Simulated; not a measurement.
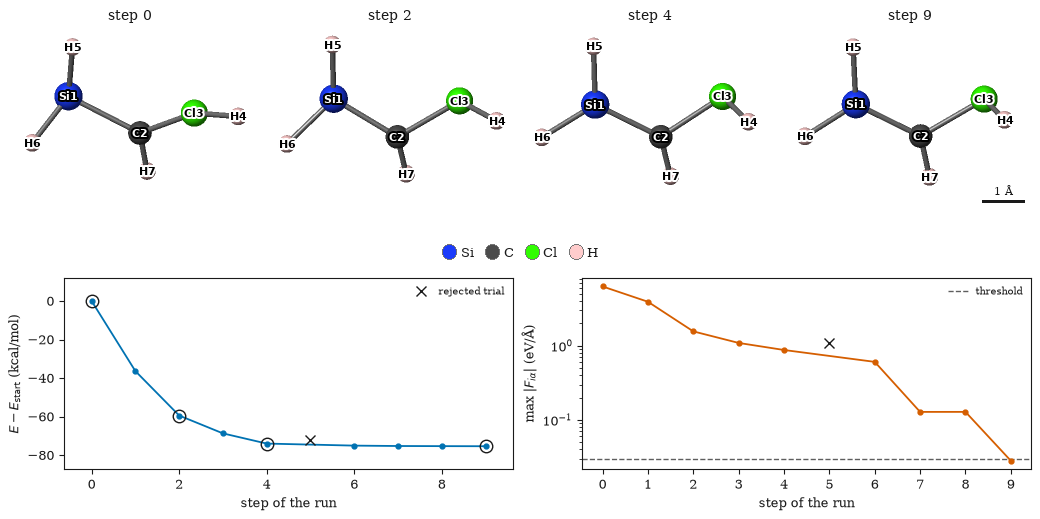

Frames of a relaxation of CH4ClSi (charge +1), marked on the history of the run. A ball-and-stick model, seen at a tilt.

All numbers below come from an electronic-structure code, RKS PBE-D4/def2-SVP. (force threshold 0.03 eV/Å; at most 250 steps)

What happens along the run?

The atom that moves furthest after the best rigid fit is Cl3 (0.58 Å). By element the largest moves are Cl 0.58 Å, H 0.50 Å, Si 0.49 Å, C 0.15 Å. Some distances before and after: Si1–C2 1.917 → 1.744 Å, C2–Cl3 1.610 → 1.778 Å, Si1–H5 1.472 → 1.489 Å, Cl3–H4 1.330 → 1.340 Å. Among the angles between lasting bonds that change: C2–Cl3–H4 158.8° → 105.5°, C2–Si1–H6 100.0° → 117.1°, C2–Si1–H5 107.7° → 120.1°. Among other motions, groups turn about C2–Cl3 by about 30°. The energy falls by 75.4 kcal/mol in 8 accepted moves (9 points after the start). The largest force component goes from 6.3 to 0.028 eV/Å. The line search rejected the trial step at point 5 of the run, counted from 0. Cost: 4 s on 2 threads of AMD EPYC 9B45 (shared host). From step 0 to 2: Cl3 moves most (0.37 Å), energy −59.4 kcal/mol. From step 2 to 4: Si and H atoms move most (0.28 Å), energy −14.6 kcal/mol. From step 4 to 9: H4 moves most (0.10 Å), energy −1.38 kcal/mol.
